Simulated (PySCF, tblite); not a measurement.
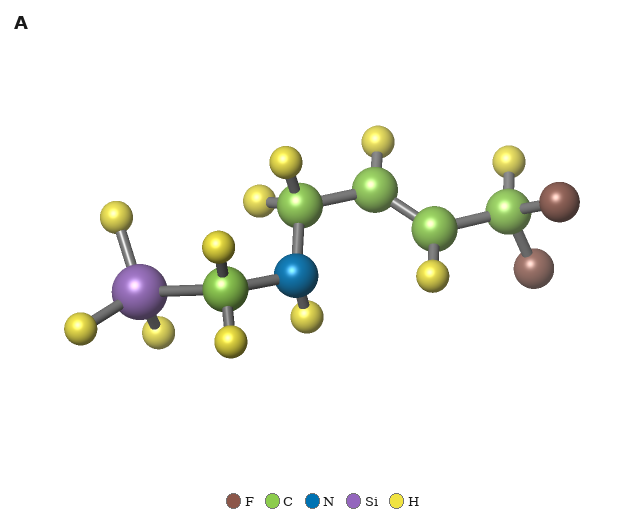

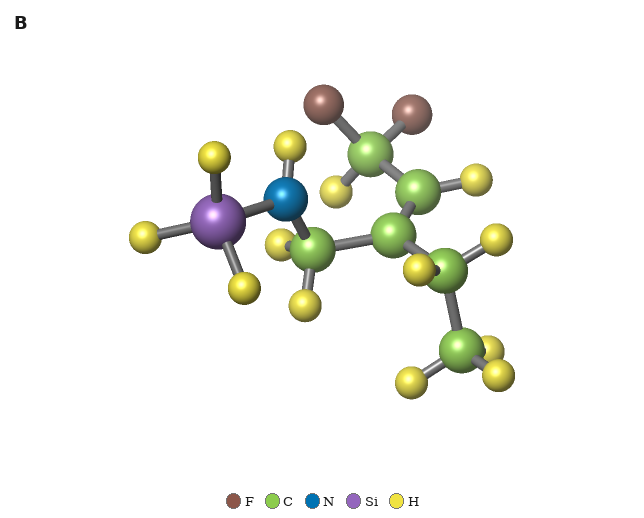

Two related species, optimised with GFN2-xTB; properties computed with PySCF 2.14.0. Both: charge 0, singlet.

### What are A and B?

A is C5H11F2NSi (FC(F)/C=C/CNC[SiH3]), B is C6H13F2NSi (CC/C(=C/C(F)F)CN[SiH3]).

Compare them. With PBE0/pcSseg-1: dipole moment (D), HOMO–LUMO gap (eV), HOMO energy (Kohn–Sham orbital) (eV), shielding of Si (ppm), Hirshfeld charge of Si (e), IAO charge of Si (e). With GFN2-xTB: mean Si–H length (Å).

```json
{"quantity": "dipole moment (D)", "A": "3.23", "B": "2.18"}
{"quantity": "HOMO–LUMO gap (eV)", "A": "6.26", "B": "6.48"}
{"quantity": "HOMO energy (Kohn–Sham orbital) (eV)", "A": "−6.53", "B": "−6.92"}
{"quantity": "shielding of Si (ppm)", "A": "424.1", "B": "402.9"}
{"quantity": "Hirshfeld charge of Si (e)", "A": "0.30", "B": "0.35"}
{"quantity": "IAO charge of Si (e)", "A": "0.55", "B": "0.75"}
{"quantity": "mean Si–H length (Å)", "A": "1.463", "B": "1.465"}
```

Each is one conformer, and GFN2-xTB frequency runs at these geometries show minima.

The geometry is semi-empirical. Around Si such bond lengths and angles can be off by a tenth of an ångström or more and by several degrees, and values that hang on the shape move with them.

Wall times with 20 to 23 atoms in the input: PBE0/pcSseg-1 NMR shielding in PySCF (2 runs), 2.1 to 3 min each. They ran on one thread of Intel Xeon at 2.5 GHz. The hosts were shared with other jobs.
